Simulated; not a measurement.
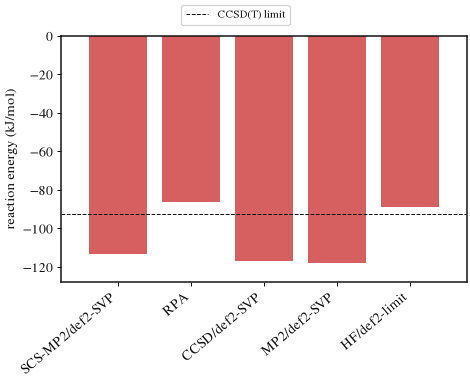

Electronic reaction energy of BSnSiH₆F (F[BH][SnH2][SiH3]) + CH₃F₃OSi (FC(F)(F)O[SiH3]) → CHBF₄O (FBOC(F)(F)F) + SnSi₂H₈ ([SiH3][SnH2][SiH3]) (SMILES in brackets) at several levels (functionals in def2-TZVPP unless a basis is named), isolated molecules at PBE0-D4 triple-zeta geometries, minima by their frequencies, no zero-point or thermal terms. The line is frozen-core CCSD(T) at the basis limit (MP2 extrapolated from triple and quadruple zeta, plus CCSD(T) less MP2 in a smaller set). RPA holds a correlation term that converges slowly with the basis, so part of the distance to the limit is basis error. The distance of SCS-MP2/def2-SVP, CCSD/def2-SVP and MP2/def2-SVP to the limit includes basis error. Core potentials past Kr.

What range do the values span, the line included?

From −118.2 kJ/mol (MP2/def2-SVP) to −86.4 kJ/mol (RPA).

Give the values.

| level | kJ/mol | less CCSD(T) limit |
| --- | --- | --- |
| SCS-MP2/def2-SVP | −113.4 | −20.8 |
| RPA | −86.4 | 6.2 |
| CCSD/def2-SVP | −117.1 | −24.5 |
| MP2/def2-SVP | −118.2 | −25.7 |
| HF/def2-limit | −89.0 | 3.6 |
| CCSD(T) limit | −92.6 | 0.0 |

Known limits of this run: outer-core shells are correlated without core-valence functions, which makes the correlated values less sure; spin-orbit coupling is left out, and with Sn it can shift these values; one conformer of each flexible molecule.
